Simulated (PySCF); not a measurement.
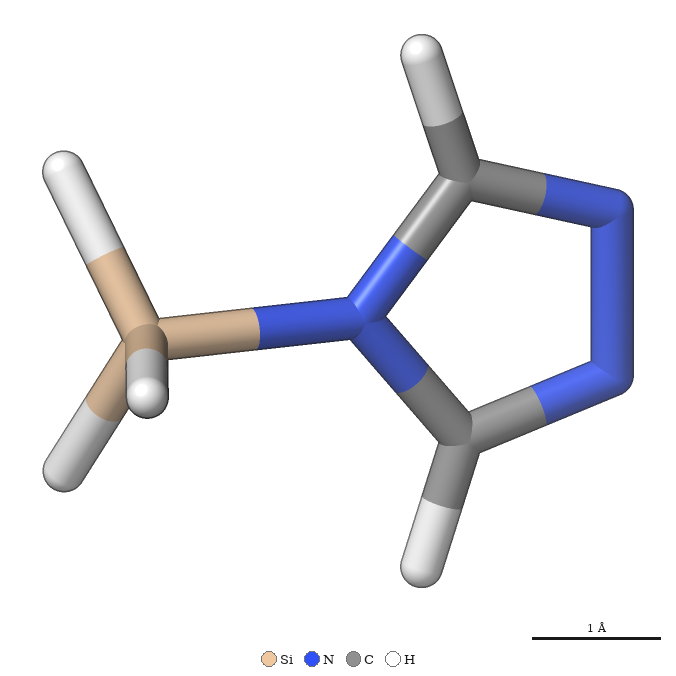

Stick drawing of a structure. Every bond is drawn as one stick, whatever its order.

The geometry was computed by an optimisation with PBE0-D3(BJ)/def2-SVP. No frequency run is at hand to confirm it as a minimum.

What does the picture show?

The molecule is C₂H₅N₃Si. SMILES: `[SiH3]n1cnnc1`. Independent rings (smallest set): 1 of 5 members, 1 of them aromatic. Among its groups: Si–H bond, Si–N bond. The point group is Cs. Coordination: 1 Si tetrahedral; 1 N trigonal planar; 2 C trigonal planar; 2 N bent.

More results for the same structure follow; atom numbers are the same in all pictures, views and colours differ.

**Geometry**

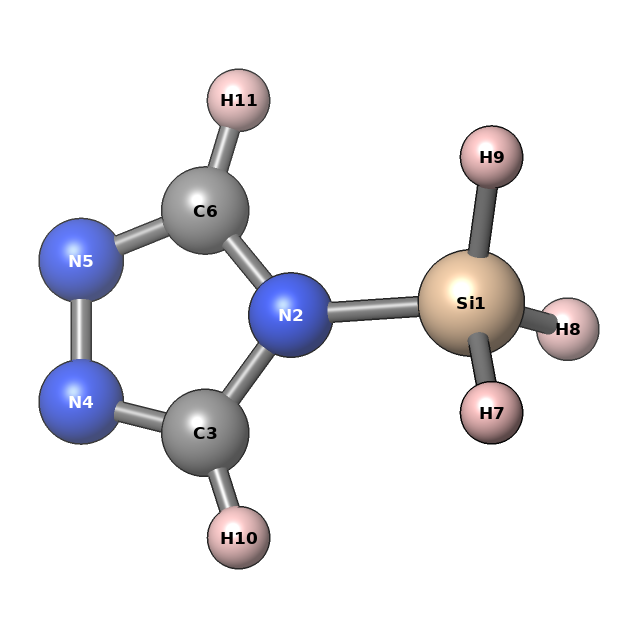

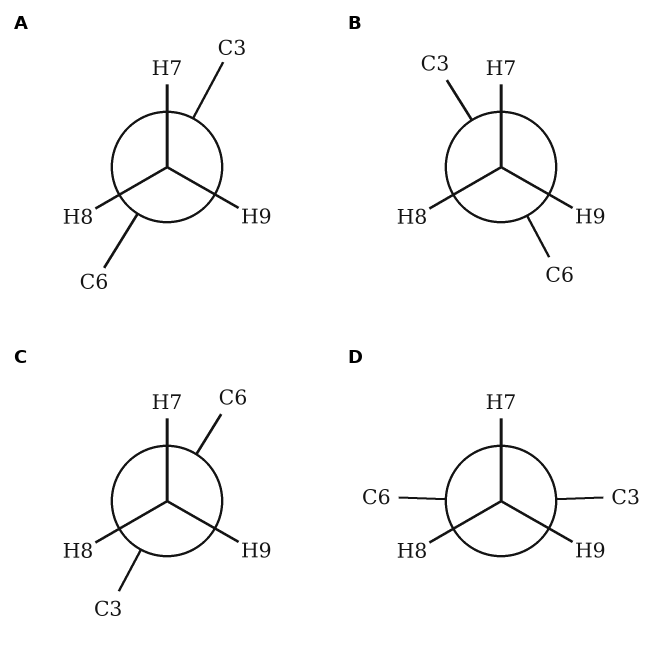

Distant atoms are faded towards the background colour. Bonds that would overlap in a projection are set slightly apart. No frequency run is at hand to confirm it as a minimum.

**Which Newman projection shows the view along Si1–N2, with Si1 in front?**

B. The torsion angle H7–Si1–N2–C3 is −32°, synclinal (gauche).

**Levels of theory compared**

No frequency run is at hand to confirm it as a minimum. Program: PySCF 2.14.0.

Compare dipole (D), HOMO energy (eV), lowest singlet excitation (eV) at these levels: BHandHLYP/def2-SVPD; CAM-B3LYP/def2-SVPD; LC-wPBE/def2-SVPD; PBE/def2-SVPD; PBE0/aug-cc-pVDZ; PBE0/def2-TZVP.

```csv
level,dipole (D),HOMO energy (eV),lowest singlet excitation (eV)
BHandHLYP/def2-SVPD,5.90,−8.74,6.34
CAM-B3LYP/def2-SVPD,5.89,−8.90,5.87
LC-wPBE/def2-SVPD,5.94,−10.26,6.12
PBE/def2-SVPD,5.55,−5.80,4.58
PBE0/aug-cc-pVDZ,5.75,−7.54,5.70
PBE0/def2-TZVP,5.62,−7.51,5.70
```

**Core levels**

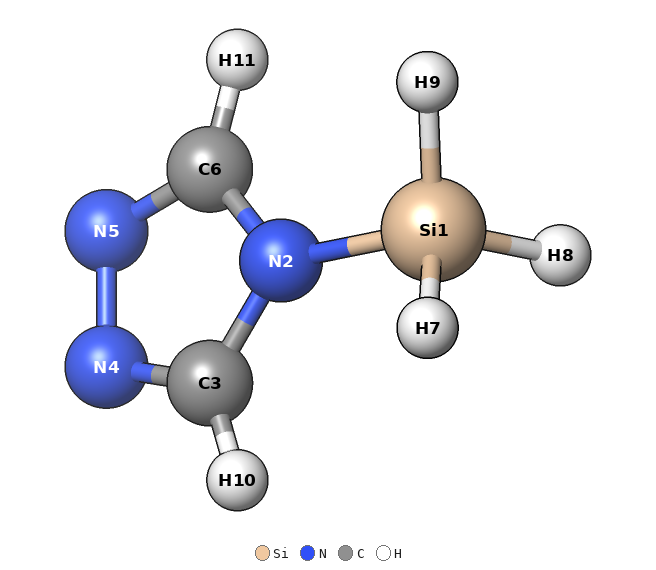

No frequency run is at hand to confirm it as a minimum. Method: delta-SCF UKS HF, pcX-2 on the ionised atom, pcseg-1 elsewhere, spin-free X2C (PySCF 2.14.0).

Give the core-electron binding energies (to vacuum; p and d levels without spin–orbit splitting) of Si1 1s, Si1 2p, N2 1s, C3 1s, N4 1s.

| atom | level | binding energy (eV) |
| --- | --- | --- |
| Si1 | 1s | 1849.3 |
| Si1 | 2p | 108.2 |
| N2 | 1s | 406.1 |
| C3 | 1s | 292.3 |
| N4 | 1s | 404.8 |

**Polarisability**

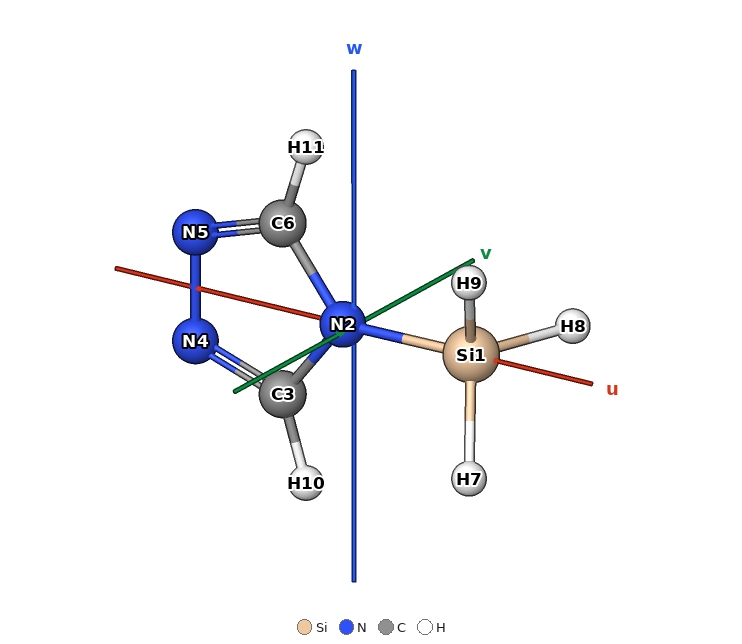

The lines u, v and w are the principal axes of the static dipole polarisability. No frequency run is at hand to confirm it as a minimum. Computed with PBE0/def2-SVPD (PySCF 2.14.0).

**Along which axis is the molecule most polarisable, and along which least?**

Most along u (nearly parallel to the Si1–N2 bond), least along v.

**Give the three principal values.**

u 82.4, v 49.6, w 70.4 bohr³; mean 67.5, anisotropy 28.8 bohr³.

Cost: 9 timed runs behind this (inputs of 11 atoms) needed 14 to 61 s of wall time each (median 32 s), on one thread of Intel Xeon 6975P-C. Among them: TDDFT PBE0/aug-cc-pVDZ, 15 s; TDDFT PBE0/def2-TZVP, 19 s; TDDFT PBE0/def2-SVPD, 32 s; TDDFT CAM-B3LYP/def2-SVPD, 44 s; TDDFT BHandHLYP/def2-SVPD, 49 s; TDDFT PBE/def2-SVPD, 61 s. This isn't a like-for-like benchmark. The hosts were shared with other jobs, which can slow a run.
